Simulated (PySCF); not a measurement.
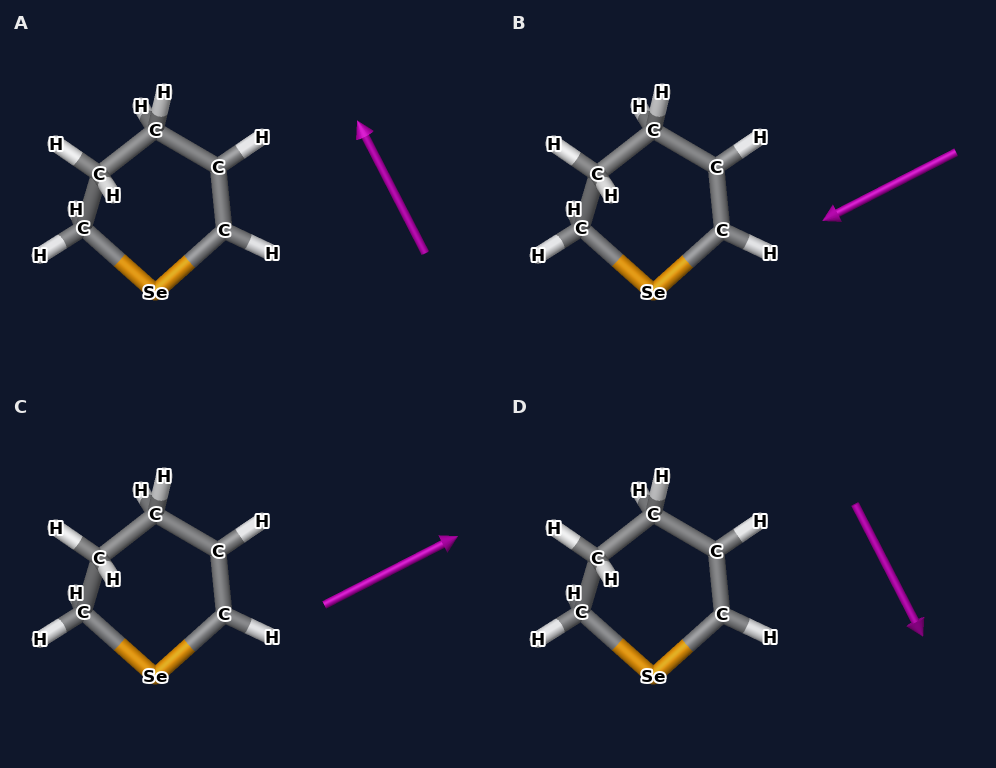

The same molecule four times, each with an arrow. Computed geometry: GFN2-xTB optimisation. No frequency run is at hand to confirm it as a minimum. Level of theory: B3LYP/pcJ-1 (pcSseg-1 on Se), gas phase (PySCF 2.14.0).

Question: Which arrow points along the dipole moment, from the negative to the positive end?

Answer: A. The dipole moment is 1.60 D.

The geometry is semi-empirical. Around Se such bond lengths and angles can be off by a tenth of an ångström or more and by several degrees, and values that hang on the shape move with them.

Timing: the PySCF run behind this (14 atoms in its input) took 61 s on one thread (processor not recorded).
